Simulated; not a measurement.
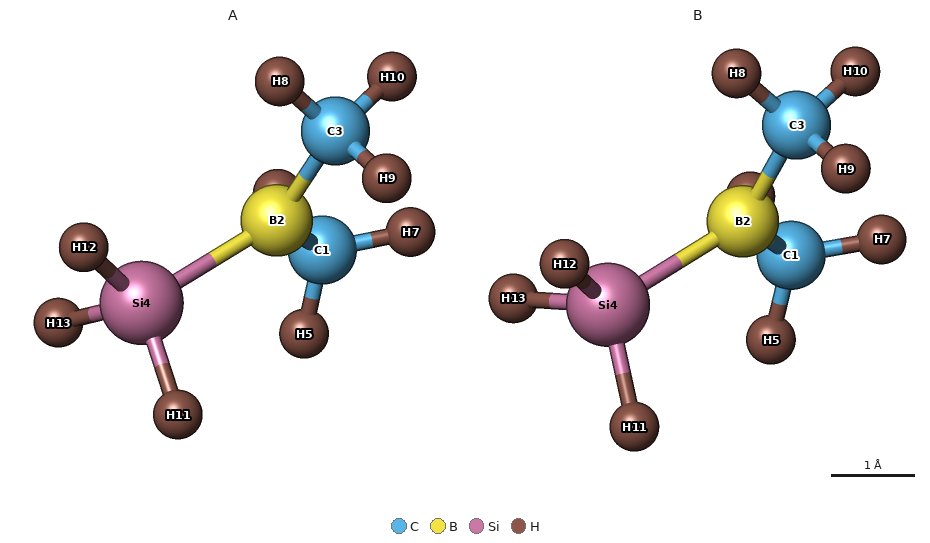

Two geometries of C₂H₉BSi, drawn at one scale. One is the start of a relaxation, the other its converged end. The picture is a ball-and-stick view, seen from a free direction.

These are results of RKS PBE0-D4/def2-TZVP, not measurements. (force threshold 0.005 eV/Å; at most 150 steps)

Which one is relaxed?

Answer. Structure A is the relaxed one. The start comes from PBE-D4/def2-SVP. The largest moves after the best rigid fit, 0.35 Å, are those of H atoms. Largest moves by element: H 0.35 Å, C 0.09 Å, Si 0.04 Å, B 0.02 Å. Near-neighbour distances that change, for instance: H–Si 1.510 → 1.491 Å, C–H 1.112 → 1.094 Å, B–Si 2.042 → 2.032 Å, B–C 1.570 → 1.561 Å. Over 20 geometry steps the energy falls by 0.99 kcal/mol. The largest force component goes from 0.51 to 0.0028 eV/Å. The forces were under the threshold at step 7 (counted from 0), but the run went on from there.

A run of the PBE0-D4/def2-TZVP relaxation behind this (13 atoms in its input) took 44 s of wall time on 4 threads of Arm Neoverse V2. Command: `dft run in.yaml --threads 4 --pin off --events-out ev --progress --plain --max-ram 10444MiB`. The host was shared with other jobs. The program was a development build.
